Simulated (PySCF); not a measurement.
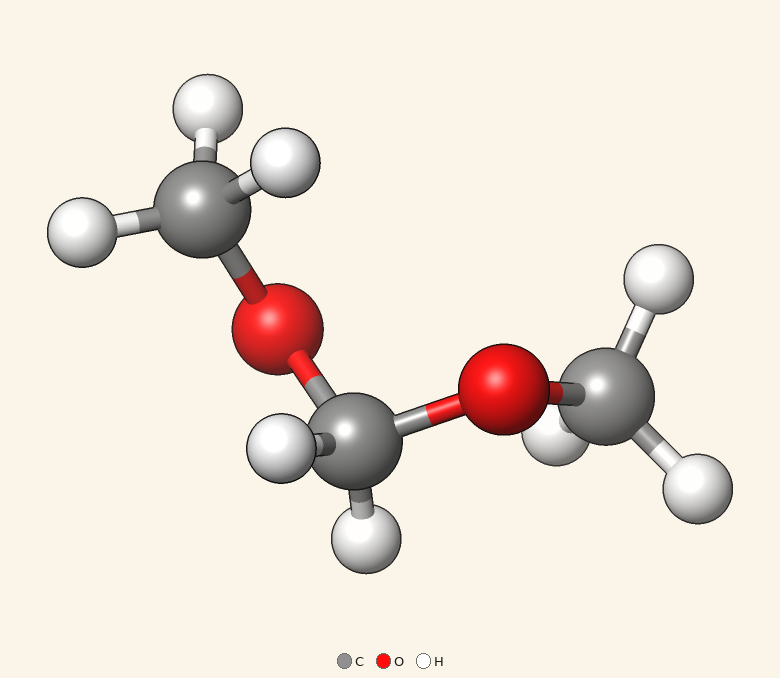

Geometry: a frame of a GFN2-xTB molecular-dynamics simulation, not a minimum. Method: PBE0/def2-SVPD, gas phase (PySCF 2.14.0). Excitations: vertical, linear response.

Q: What is the HOMO energy (Kohn–Sham orbital)?

A: −7.64 eV.

Q: Give the brightest of the 5 lowest singlets at this level.

A: 8.17 eV.

Q: What is the HOMO–LUMO gap?

A: 8.42 eV.

Q: Estimate the dipole moment.

A: 0.38 D.

The TDDFT PBE0/def2-SVPD run behind this (13 atoms in its input) took 14 s of wall time on one thread of Arm Neoverse V1, with a peak memory of 0.72 GiB. The host was shared with other jobs.
